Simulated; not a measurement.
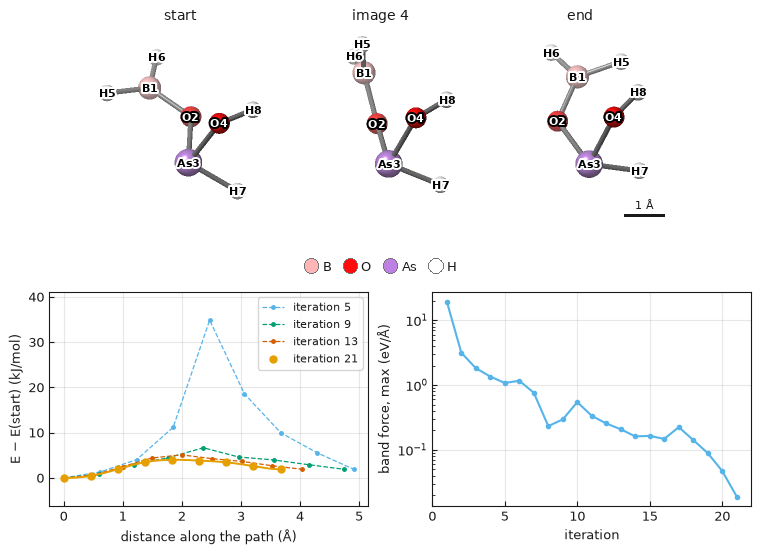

A search for the minimum-energy path of BAsH4O2 by the nudged elastic band. Images are numbered from 0 (start) to 8 (end). The plot follows the band through its iterations. The picture is a ball-and-stick view, seen from a free direction.

Computed with RKS BHLYP/def2-SVP. Run with 7 movable images; climbing image; force threshold 0.03 eV/Å; iteration limit 60; starting path through a guess of the saddle point.

> Did the band converge, and can the barrier be trusted?

The result is final at these settings. The band converged in 21 iterations. The largest component of the band force went from 20 to 0.019 eV/Å. The climbing image converged on the top of the path. Its vibrational analysis gives one imaginary mode (54i cm⁻¹), as a transition state must have. So low a barrier is close to what the force threshold can resolve. The first iteration put the highest image at 420.34 kJ/mol. Forward barrier 4.01 kJ/mol, backward barrier 2.10 kJ/mol, with image 4 at the top; the reaction energy is +1.91 kJ/mol.

Wall time of the runs: BHLYP/def2-SVP vibrational analysis, 1.9 min; BHLYP/def2-SVP path search (8 atoms), 8.8 min. They ran on 2 threads of Arm Neoverse N1. Each time covers all that its run computed. The hosts were shared, so the times are rough. The program was a development build.
